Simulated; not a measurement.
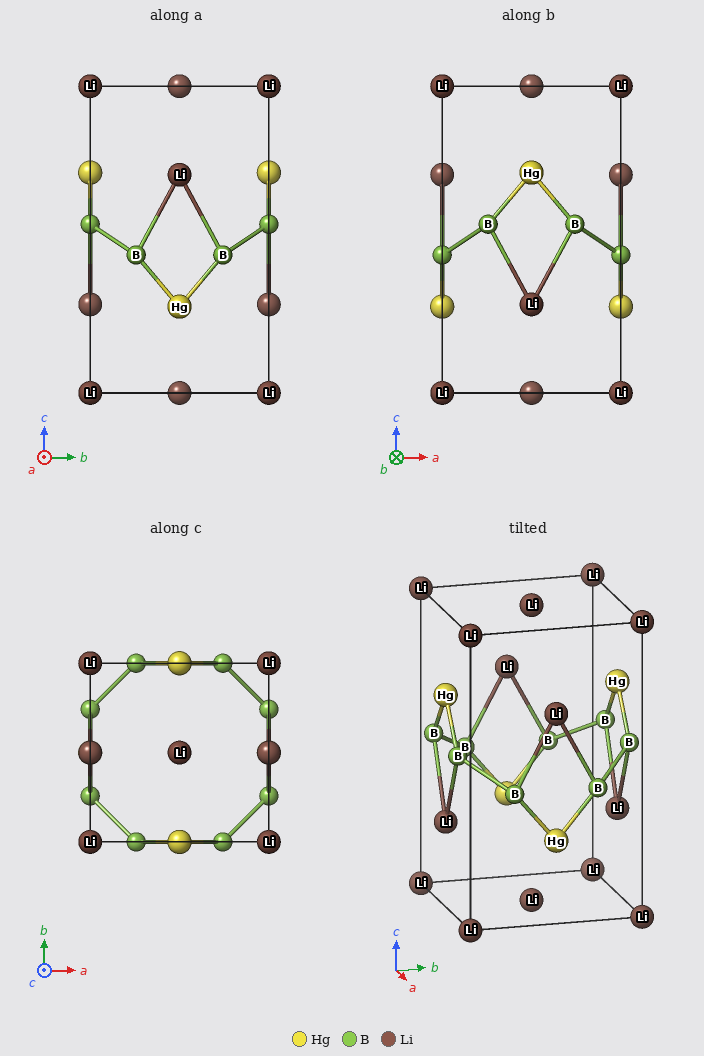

We look at a ball-and-stick model of the crystal along the a axis, along the b axis, along the c axis and slightly off an axis. Atoms at the boundary of the conventional unit cell (the box) are drawn once for each face, edge or corner they touch.

Lattice parameters: a = 4.6448 Å, b = 4.6448 Å, c = 7.9741 Å, α = 90.000°, β = 90.000°, γ = 90.000°.

Put the structure into a CIF with its space group and independent sites, with free fractional coordinates to two decimals.

Answer.
```cif
data_structure
_symmetry_space_group_name_H-M 'P -4 m 2'
_symmetry_Int_Tables_number 115
_cell_length_a 4.6448
_cell_length_b 4.6448
_cell_length_c 7.9741
_cell_angle_alpha 90.000
_cell_angle_beta 90.000
_cell_angle_gamma 90.000
_cell_volume 172.04
loop_
_atom_site_label
_atom_site_type_symbol
_atom_site_symmetry_multiplicity
_atom_site_Wyckoff_symbol
_atom_site_fract_x
_atom_site_fract_y
_atom_site_fract_z
_atom_site_occupancy
Hg1 Hg 2 g 0.50 0.00 0.72 1
B1 B 4 j 0.74 0.00 0.55 1
Li1 Li 1 b 0.50 0.50 0.00 1
Li2 Li 1 a 0.00 0.00 0.00 1
Li3 Li 2 g 0.00 0.50 0.71 1
```

Where the cell comes from: a generated cell, made by putting these elements into a known structure type (the compound may or may not exist in this form). No relaxation was applied. It was run through an electronic-structure code as a DFT input.

At this level of theory the cell isn't at rest (compressed, at 14 GPa and forces up to 15.8 eV/Å), so its distances can differ from those at equilibrium, the more so the softer the solid.

Timing: the run behind this (10 atoms in its input) took 69 s of wall time on one thread (processor not recorded). The program was a development build.
